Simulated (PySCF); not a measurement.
# EuH4S4 (Eu(SH)4-): the cost of one run

Method: B3LYP, Eu lcecp-1-SVP with ECP52, S def2-SVP, H def2-SVP; scalar-relativistic core potentials, no spin–orbit coupling; program: PySCF 2.14.0.

**1. The starting structure**

9 atoms, charge -1, spin multiplicity 1.

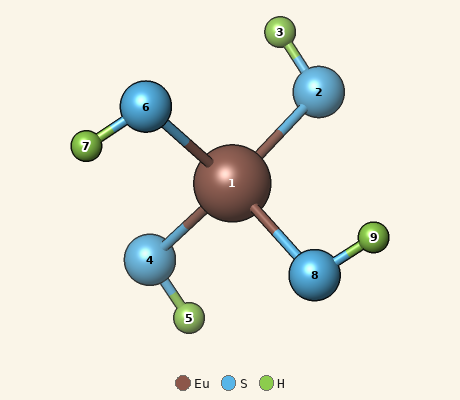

The starting geometry (europium brown, sulfur blue, hydrogen green); atoms are numbered from 1 in the order of the file.

Coordinates:

```xyz
9
EuH4S4
Eu    0.00000    0.00000    0.00000
S     1.58240    1.58240    1.58240
H     2.69210    0.85370    1.77290
S    -1.58240   -1.58240    1.58240
H    -2.69210   -0.85370    1.77290
S     1.58240   -1.58240   -1.58240
H     0.85370   -2.69210   -1.77290
S    -1.58240    1.58240   -1.58240
H    -0.85370    2.69210   -1.77290
```

Formal oxidation states: Eu +3. Each metal's 6 4f electrons lie in its core potential, so multiplicities, spins and levels count the valence alone.

**2. SCF at the start, singlet**

run.py (the lines that set the calculation) reads:

```python
mol = gto.M(atom='''
Eu     0.00000     0.00000     0.00000
S      1.58240     1.58240     1.58240
H      2.69210     0.85370     1.77290
S     -1.58240    -1.58240     1.58240
H     -2.69210    -0.85370     1.77290
S      1.58240    -1.58240    -1.58240
H      0.85370    -2.69210    -1.77290
S     -1.58240     1.58240    -1.58240
H     -0.85370     2.69210    -1.77290''',
    basis={'Eu': 'lcecp-1-SVP', 'S': 'def2-SVP', 'H': 'def2-SVP'},
    ecp={'Eu': 'lcecp-1-SVP'},
    charge=-1, spin=0)
mf = dft.RKS(mol, xc='B3LYP')
mf.grids.atom_grid = (50, 194)  # f atoms: unpruned, at least (60, 302)
mf = mf.density_fit()  # fitting sets: Eu AutoAux, S def2-universal-JKFIT, H def2-universal-JKFIT
mf.conv_tol = 1e-08; mf.max_cycle = 55
mf.kernel(dm0)  # dm0: free metal ions and neutral atoms
```

Command:

```console
$ OMP_NUM_THREADS=2 python run.py
```

Q: Estimate wall time and peak memory on 2 threads of Intel Xeon Platinum 8375C at 2.90GHz (Ice Lake), shared host.

About 4.5 s, with a peak of 0.7 GiB.
